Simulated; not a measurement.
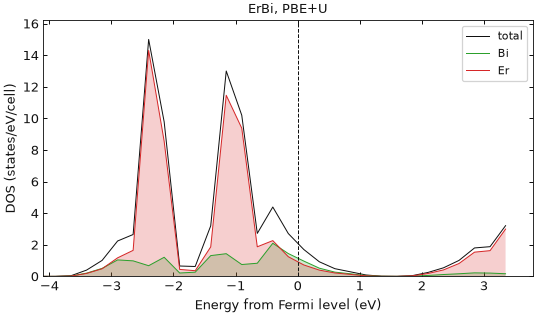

Source: calculation with the program.

Density of states. Energies are counted from the Fermi level. The partial curves are projected on Löwdin-orthogonalised atomic shells.

Input of the run:

```
crystal:
  lattice:
    - [-0.023335, 3.056128, 2.994787]
    - [3.016072, -0.032182, 3.003634]
    - [2.992634, 3.041537, -0.008744]
  atoms:
    - { symbol: Bi, position: [0.982346, 0.017636, 0.951349] }
    - { symbol: Er, position: [0.39592, 0.527409, 0.541509] }
kpoints:
  mp_grid: { grid: [5, 5, 5], shift: [0.5, 0.5, 0.0] }
magnetization:
  spin_polarized: false
scf:
  occupations: { method: fermi_dirac }
  lower_state_search: "off"
  max_iter: 200
hamiltonian:
  pseudopotentials: { kind: paw }
  xc: pbe
  hubbard:
    projectors: all-electron-ortho-atomic
    sites: [{ species: Er, l: f, u: 6.96, j: 0.55 }]
basis:
  ecutwfc: 420
  fft_grid_basis: typed
output:
  forces: true
  stress: true
  eigenvalues: true
  bader: true
  populations: true
  elf: true
  write_potential: true
  volumetric_format: npy
  dos:
    e_range: [-12, 8]
    de: 0.05
    projected: { site_lists: { Bi: [Bi], Er: [Er] } }
checkpoint:
  read: saved_state
```

### What is the density of states at the Fermi level?

It is a metal. The density of states at the Fermi level isn't well fixed here: it changes fast, and within 0.3 eV it runs from 1.1 to 3.7 per eV and cell.

The open f shell carries no moment in this run, so this isn't likely the ground state. This magnetic state lies 1943 meV an atom above the lowest one found. The atoms aren't at rest in this cell (largest force 2.9 eV/Å), so the relaxed material can differ. The cell is at 15 GPa in this functional. Spin-orbit coupling is left out, which matters for Bi and Er.

Time and hardware: the run behind this (2 atoms in its input) needed 37 s on one thread (processor not recorded). The program was a development build.
